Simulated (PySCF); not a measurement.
```xyz
22

C    -2.2908    1.2442   -0.9164
Si   -1.2540    0.0058    0.0817
C    -2.3097   -1.4466    0.7077
C     0.3697   -0.5474   -0.7653
C     1.3915    0.4021   -0.1272
C     2.7595   -0.1852   -0.1619
N     3.6705    0.3477   -0.8386
C     0.9079    0.6658    1.3078
O    -0.4903    0.7723    1.3244
H    -3.0263    1.7197   -0.2760
H    -2.8268    0.7461   -1.7165
H    -1.6825    2.0276   -1.3577
H    -2.8537   -1.9110   -0.1073
H    -1.7130   -2.2146    1.1907
H    -3.0393   -1.0966    1.4303
H     0.6129   -1.5799   -0.5103
H     0.3980   -0.4656   -1.8479
H     1.3975    1.3459   -0.6764
H     2.8693   -1.1137    0.4215
H     4.5683   -0.1320   -0.8321
H     1.2059   -0.1602    1.9654
H     1.3252    1.5951    1.7033
```

Geometry: GFN2-xTB.

All numbers below come from PySCF, PBE0/pcSseg-1, SCF density, gas phase, non-relativistic.

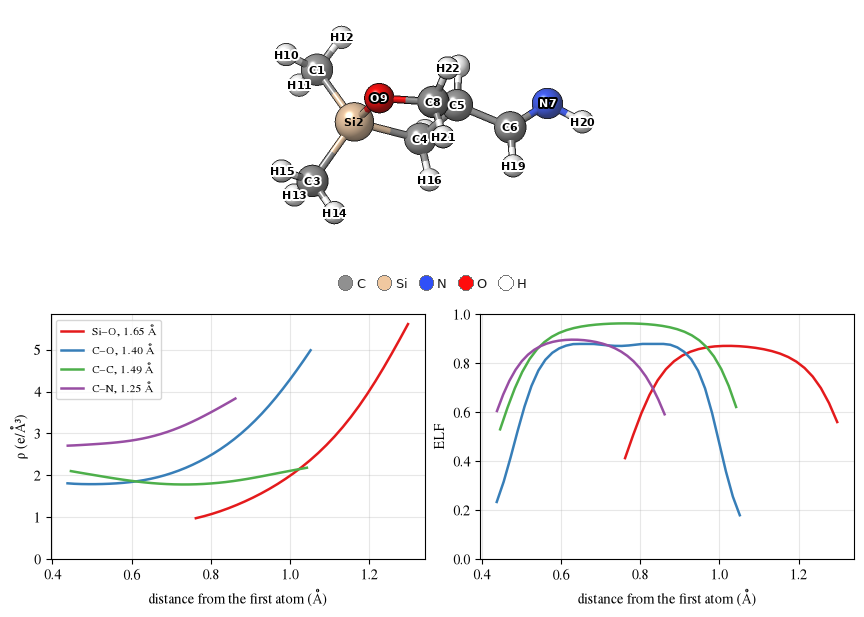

C6H13NOSi. Electron density and electron localisation function along straight lines between neighbouring atoms. The curves leave out the atomic cores. The structure is drawn too.

What can be read from the curves?

Si–O (1.65 Å): the density is about 1.1 e/Å³ at the midpoint; the ELF peaks at about 0.85 between the atoms; a polar covalent bond.
C–O (1.40 Å): ρ is about 2.1 e/Å³ halfway, with its minimum of 1.8 e/Å³ about 0.5 Å from C; the ELF peaks at about 0.90 between the atoms (a polar covalent bond).
C–C (1.49 Å): ρ is about 1.8 e/Å³ halfway; the ELF peaks at about 0.95 between the atoms, as expected for localised, covalent bonding.
C–N (1.25 Å): the density is about 2.9 e/Å³ at the midpoint; the ELF peaks at about 0.90 between the atoms: a short, multiple covalent bond.

Time and hardware: the PBE0/pcSseg-1 NMR shielding run behind this (22 atoms in its input) needed 67 s (wall time) on one thread of Arm Neoverse V1, with a peak memory of 1.1 GiB. The host was shared with other jobs.
